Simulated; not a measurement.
# Run report: C$_{4}$H$_{10}$S, geometry relaxation (part 1 of 2)

- system: C$_{4}$H$_{10}$S, SMILES CC(C)CS
- method: HF/3-21G, RHF

The geometry comes from this level: PBE0-D4/def2-TZVP. Figures and captions count atoms from 1; the log counts them from 0 in places.

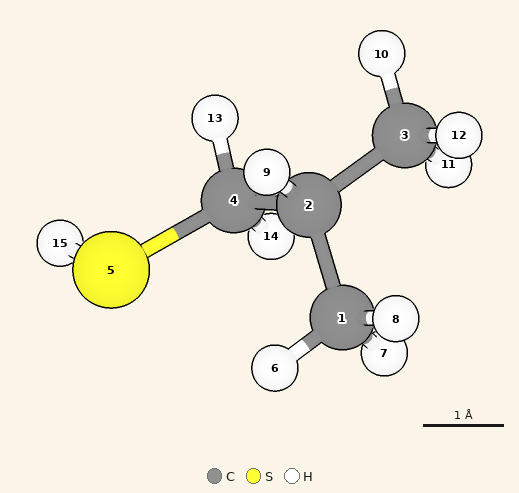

The input geometry (ball-and-stick view, seen at a tilt; atoms are numbered from 1 in the order of the input).

Key numbers:

```tsv
quantity	value
outcome	converged
total energy	−551.987448 hartree
basis functions	69
largest force	0.001 eV/Å
SCF solution under orbital rotations	stable
HOMO	−9.71 eV
LUMO	5.09 eV
dipole moment	2.16 D
hardware	1 thread of Intel Xeon (Sapphire Rapids), 16 GiB of memory available, shared host
wall time	13 s
peak memory	0.16 GiB
```

Input file:
```yaml
basis:
  gaussian:
    orbitals: 3-21G.json
crystal:
  periodic: [false, false, false]
  atoms:
    - {symbol: C, position_ang: [-1.056000, -0.674500, 0.878000]}
    - {symbol: C, position_ang: [0.232300, -0.022700, 0.397700]}
    - {symbol: C, position_ang: [1.263900, -1.075300, 0.015900]}
    - {symbol: C, position_ang: [-0.002200, 0.908500, -0.785200]}
    - {symbol: S, position_ang: [-1.078400, 2.294700, -0.308900]}
    - {symbol: H, position_ang: [-1.799000, 0.064600, 1.183900]}
    - {symbol: H, position_ang: [-1.499300, -1.281100, 0.081800]}
    - {symbol: H, position_ang: [-0.862800, -1.330600, 1.729900]}
    - {symbol: H, position_ang: [0.643000, 0.580300, 1.217100]}
    - {symbol: H, position_ang: [2.207500, -0.619700, -0.294600]}
    - {symbol: H, position_ang: [0.900500, -1.693400, -0.811100]}
    - {symbol: H, position_ang: [1.472000, -1.739200, 0.858200]}
    - {symbol: H, position_ang: [0.951100, 1.311200, -1.132100]}
    - {symbol: H, position_ang: [-0.465300, 0.354500, -1.606500]}
    - {symbol: H, position_ang: [-0.981000, 2.972600, -1.462400]}
magnetization:
  spin_polarized: false
  initial_magnetization: 0
hamiltonian:
  xc: hf
relax:
  f_tol: 0.002
output:
  orbitals: {seedname: orbitals}
```

Launch command:
```bash
dft run input.yaml --threads 1 --pin off --max-ram 3480MiB --events-out events.jsonl --progress --plain --runs-dir runs
```

The program's output:
```
The last accepted step is kept in runs//last_step.txt (removed where the run ends without a failure and the disk answers)
Functional definition: HF
  name "HF"
  exchange = exact_x
  correlation = 0
928 factors; integrals over basis functions are off by at most 4.7e-4 eV
mean field evaluation 1: about -15018.4380 eV, gradient 2.5e1 eV
mean field evaluation 2: about -15018.4246 eV, gradient 2.5e1 eV
mean field evaluation 4: about -15020.2313 eV, gradient 2.2e0 eV
mean field evaluation 8: about -15020.2445 eV, gradient 1.2e-2 eV
mean field -15020.24446720 eV, -551.9838030821 hartree, gradient 4.0e-5 eV, S^2 0.000000; 0 other end points of the search recorded, 0 dependent functions left out
the calculation of the forces begins
reference -15020.24446720 eV, -551.9838030821 hartree; 25, 25 occupied and 44, 44 virtual orbitals, 928 factors
relax step   1: F+E_penalty+E_count = -15020.24446720 eV  Δ(F+E_penalty+E_count) = +0.000e0 eV  max|allowed force component| = 1.151e0 eV/Å  Δτ_max = 0.0000 Å  (28 SCF iters, accepted)
these checks for a lower state are left out or cut short: starts, cluster_reference, orbital_swaps, neighbouring_geometries, increment
928 factors; integrals over basis functions are off by at most 4.7e-4 eV
mean field evaluation 16: about -15020.3181 eV, gradient 2.3e-5 eV
mean field -15020.31807584 eV, -551.9865081499 hartree, gradient 2.3e-5 eV, S^2 0.000000; 0 other end points of the search recorded, 0 dependent functions left out
the calculation of the forces begins
reference -15020.31807584 eV, -551.9865081499 hartree; 25, 25 occupied and 44, 44 virtual orbitals, 928 factors
relax step   2: F+E_penalty+E_count = -15020.31807584 eV  Δ(F+E_penalty+E_count) = -7.361e-2 eV  max|allowed force component| = 6.356e-1 eV/Å  Δτ_max = 0.0870 Å  (24 SCF iters, accepted)
these checks for a lower state are left out or cut short: starts, cluster_reference, orbital_swaps, neighbouring_geometries, increment
928 factors; integrals over basis functions are off by at most 4.7e-4 eV
mean field -15020.34068246 eV, -551.9873389278 hartree, gradient 2.1e-5 eV, S^2 0.000000; 0 other end points of the search recorded, 0 dependent functions left out
the calculation of the forces begins
reference -15020.34068246 eV, -551.9873389278 hartree; 25, 25 occupied and 44, 44 virtual orbitals, 928 factors
relax step   3: F+E_penalty+E_count = -15020.34068246 eV  Δ(F+E_penalty+E_count) = -2.261e-2 eV  max|allowed force component| = 2.067e-1 eV/Å  Δτ_max = 0.0250 Å  (24 SCF iters, accepted)
these checks for a lower state are left out or cut short: starts, cluster_reference, orbital_swaps, neighbouring_geometries, increment
928 factors; integrals over basis functions are off by at most 4.7e-4 eV
mean field -15020.34335157 eV, -551.9874370157 hartree, gradient 2.0e-5 eV, S^2 0.000000; 0 other end points of the search recorded, 0 dependent functions left out
the calculation of the forces begins
reference -15020.34335157 eV, -551.9874370157 hartree; 25, 25 occupied and 44, 44 virtual orbitals, 928 factors
relax step   4: F+E_penalty+E_count = -15020.34335157 eV  Δ(F+E_penalty+E_count) = -2.669e-3 eV  max|allowed force component| = 7.708e-2 eV/Å  Δτ_max = 0.0144 Å  (25 SCF iters, accepted)
these checks for a lower state are left out or cut short: starts, cluster_reference, orbital_swaps, neighbouring_geometries, increment
928 factors; integrals over basis functions are off by at most 4.7e-4 eV
mean field evaluation 32: about -15020.3603 eV, gradient 4.1e-1 eV
mean field -15020.34359030 eV, -551.9874457891 hartree, gradient 2.0e-5 eV, S^2 0.000000; 0 other end points of the search recorded, 0 dependent functions left out
the calculation of the forces begins
reference -15020.34359030 eV, -551.9874457891 hartree; 25, 25 occupied and 44, 44 virtual orbitals, 928 factors
relax step   5: F+E_penalty+E_count = -15020.34359030 eV  Δ(F+E_penalty+E_count) = -2.387e-4 eV  max|allowed force component| = 2.077e-2 eV/Å  Δτ_max = 0.0086 Å  (25 SCF iters, accepted)
these checks for a lower state are left out or cut short: starts, cluster_reference, orbital_swaps, neighbouring_geometries, increment
928 factors; integrals over basis functions are off by at most 4.7e-4 eV
mean field -15020.34363100 eV, -551.9874472846 hartree, gradient 2.0e-5 eV, S^2 0.000000; 0 other end points of the search recorded, 0 dependent functions left out
the calculation of the forces begins
reference -15020.34363100 eV, -551.9874472846 hartree; 25, 25 occupied and 44, 44 virtual orbitals, 928 factors
relax step   6: F+E_penalty+E_count = -15020.34363100 eV  Δ(F+E_penalty+E_count) = -4.070e-5 eV  max|allowed force component| = 3.886e-3 eV/Å  Δτ_max = 0.0017 Å  (26 SCF iters, accepted)
these checks for a lower state are left out or cut short: starts, cluster_reference, orbital_swaps, neighbouring_geometries, increment
928 factors; integrals over basis functions are off by at most 4.7e-4 eV
mean field -15020.34363348 eV, -551.9874473757 hartree, gradient 2.0e-5 eV, S^2 0.000000; 0 other end points of the search recorded, 0 dependent functions left out
the calculation of the forces begins
reference -15020.34363348 eV, -551.9874473757 hartree; 25, 25 occupied and 44, 44 virtual orbitals, 928 factors
relax step   7: F+E_penalty+E_count = -15020.34363348 eV  Δ(F+E_penalty+E_count) = -2.479e-6 eV  max|allowed force component| = 9.453e-4 eV/Å  Δτ_max = 0.0008 Å  (25 SCF iters, accepted)
these checks for a lower state are left out or cut short: starts, cluster_reference, orbital_swaps, neighbouring_geometries, increment
928 factors; integrals over basis functions are off by at most 4.7e-4 eV
mean field -15020.34363594 eV, -551.9874474662 hartree, gradient 2.0e-5 eV, S^2 0.000000; 0 other end points of the search recorded, 0 dependent functions left out
the calculation of the forces begins
reference -15020.34363594 eV, -551.9874474662 hartree; 25, 25 occupied and 44, 44 virtual orbitals, 928 factors
relax step   8: F+E_penalty+E_count = -15020.34363594 eV  Δ(F+E_penalty+E_count) = -2.461e-6 eV  max|allowed force component| = 1.770e-3 eV/Å  Δτ_max = 0.0017 Å  (26 SCF iters, accepted)
these checks for a lower state are left out or cut short: starts, cluster_reference, orbital_swaps, neighbouring_geometries, increment
928 factors; integrals over basis functions are off by at most 4.7e-4 eV
mean field evaluation 64: about -15020.3436 eV, gradient 9.9e-5 eV
mean field -15020.34363680 eV, -551.9874474978 hartree, gradient 2.0e-5 eV, S^2 0.000000; 0 other end points of the search recorded, 0 dependent functions left out
the calculation of the forces begins
reference -15020.34363680 eV, -551.9874474978 hartree; 25, 25 occupied and 44, 44 virtual orbitals, 928 factors
relax step   9: F+E_penalty+E_count = -15020.34363680 eV  Δ(F+E_penalty+E_count) = -8.621e-7 eV  max|allowed force component| = 1.168e-3 eV/Å  Δτ_max = 0.0012 Å  (26 SCF iters, accepted)
these checks for a lower state are left out or cut short: starts, cluster_reference, orbital_swaps, neighbouring_geometries, increment
928 factors; integrals over basis functions are off by at most 4.7e-4 eV
mean field -15020.34363731 eV, -551.9874475166 hartree, gradient 2.0e-5 eV, S^2 0.000000; 0 other end points of the search recorded, 0 dependent functions left out
the calculation of the forces begins
reference -15020.34363731 eV, -551.9874475166 hartree; 25, 25 occupied and 44, 44 virtual orbitals, 928 factors
relax step  10: F+E_penalty+E_count = -15020.34363731 eV  Δ(F+E_penalty+E_count) = -5.103e-7 eV  max|allowed force component| = 5.684e-4 eV/Å  Δτ_max = 0.0013 Å  (26 SCF iters, accepted)
```

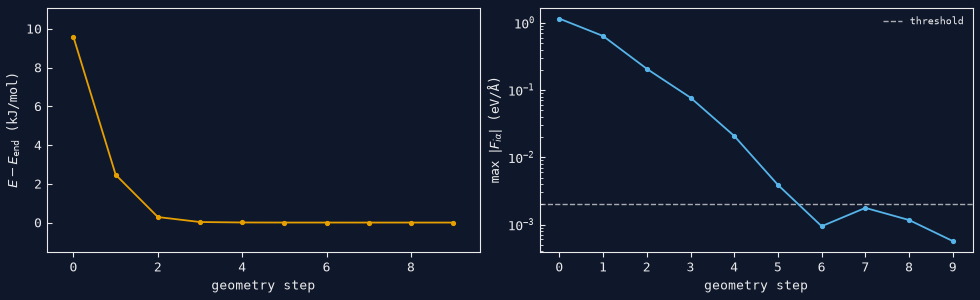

Progress of the relaxation, step by step (the first geometry is step 0 here and step 1 in the log).

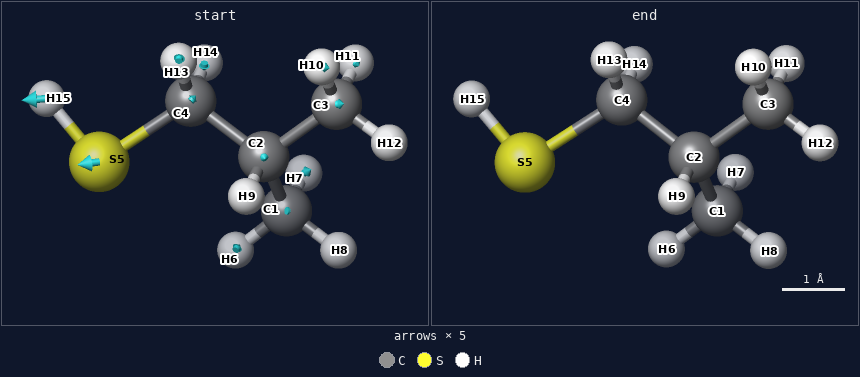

Before (left) and after (right) the relaxation, at one scale (ball-and-stick view, seen at a tilt). The teal arrows give the displacements, magnified 5 times. H15 moves most after the best rigid fit: 0.082 Å. Largest moves by element: H 0.082 Å, S 0.073 Å, C 0.027 Å. Among the contacts that change: C4–S5 1.818 → 1.903 Å, C1–C2 1.522 → 1.539 Å, C2–H9 1.097 → 1.084 Å, S5–H15 1.341 → 1.353 Å. Over 9 geometry steps the energy falls by 9.57 kJ/mol. Largest force component: 1.2 eV/Å at the start, 0.00057 eV/Å at the end. (Atoms are counted from 1 in the order of the input.)

```
928 factors; integrals over basis functions are off by at most 4.7e-4 eV
mean field -15020.34363731 eV, -551.9874475166 hartree, gradient 2.0e-5 eV, S^2 0.000000; 1 other end points of the search recorded, 0 dependent functions left out
the calculation of the forces begins
reference -15020.34363731 eV, -551.9874475166 hartree; 25, 25 occupied and 44, 44 virtual orbitals, 928 factors
Total energy: -15020.34363731 eV, -551.9874475166 hartree
Atom 0 at    -1.061422    -0.690079     0.878916 Å, force    -0.000003     0.000155     0.000206 eV/Å
Atom 1 at     0.243640    -0.021305     0.411406 Å, force    -0.000568     0.000342    -0.000160 eV/Å
Atom 2 at     1.280924    -1.095025     0.023421 Å, force     0.000058    -0.000069     0.000045 eV/Å
Atom 3 at     0.006954     0.890558    -0.799363 Å, force     0.000323     0.000371    -0.000500 eV/Å
Atom 4 at    -1.088872     2.367091    -0.310310 Å, force     0.000072    -0.000467     0.000567 eV/Å
Atom 5 at    -1.803068     0.044800     1.164446 Å, force     0.000107    -0.000005    -0.000045 eV/Å
Atom 6 at    -1.473815    -1.299756     0.081116 Å, force     0.000014     0.000031    -0.000058 eV/Å
Atom 7 at    -0.869732    -1.331049     1.732298 Å, force     0.000012    -0.000065    -0.000060 eV/Å
Atom 8 at     0.646331     0.579157     1.219157 Å, force     0.000049     0.000015     0.000161 eV/Å
Atom 9 at     2.217823    -0.642405    -0.282589 Å, force    -0.000033    -0.000011     0.000011 eV/Å
Atom 10 at     0.907404    -1.700502    -0.796093 Å, force    -0.000016     0.000026     0.000019 eV/Å
Atom 11 at     1.479347    -1.749413     0.865026 Å, force     0.000023    -0.000062    -0.000061 eV/Å
Atom 12 at     0.939733     1.295926    -1.159618 Å, force    -0.000062     0.000009     0.000084 eV/Å
Atom 13 at    -0.492116     0.352341    -1.590793 Å, force    -0.000067     0.000069     0.000057 eV/Å
Atom 14 at    -1.006830     3.049561    -1.475319 Å, force     0.000091    -0.000341    -0.000266 eV/Å
Dipole moment:     0.268228    -0.255816    -0.256227 e Å
```

Trajectory as extended XYZ (Å, eV, eV/Å), 10 frames, from step=1 to step=10:
```
15
Properties=species:S:1:pos:R:3:forces:R:3 step=1 energy=-15020.24447
C    -1.0560   -0.6745    0.8780   -0.7619  -0.3963   0.1686
C     0.2323   -0.0227    0.3977    0.4036   0.5668   0.6921
C     1.2639   -1.0753    0.0159    0.5106  -0.6443  -0.2734
C    -0.0022    0.9085   -0.7852    0.9549  -1.1513  -1.0543
S    -1.0784    2.2947   -0.3089   -0.8578   1.0956   0.4306
H    -1.7990    0.0646    1.1839    0.2479  -0.2108  -0.0746
H    -1.4993   -1.2811    0.0818    0.1476   0.1599   0.1986
H    -0.8628   -1.3306    1.7299   -0.0228   0.1821  -0.2174
H     0.6430    0.5803    1.2171   -0.1369  -0.2149  -0.2748
H     2.2075   -0.6197   -0.2946   -0.2527  -0.0955   0.0986
H     0.9005   -1.6934   -0.8111    0.0711   0.1855   0.2222
H     1.4720   -1.7392    0.8582   -0.0536   0.1874  -0.1991
H     0.9511    1.3112   -1.1321   -0.3481  -0.1434   0.1399
H    -0.4653    0.3545   -1.6065    0.1756   0.2163   0.3299
H    -0.9810    2.9726   -1.4624   -0.0773   0.2629  -0.1870
```
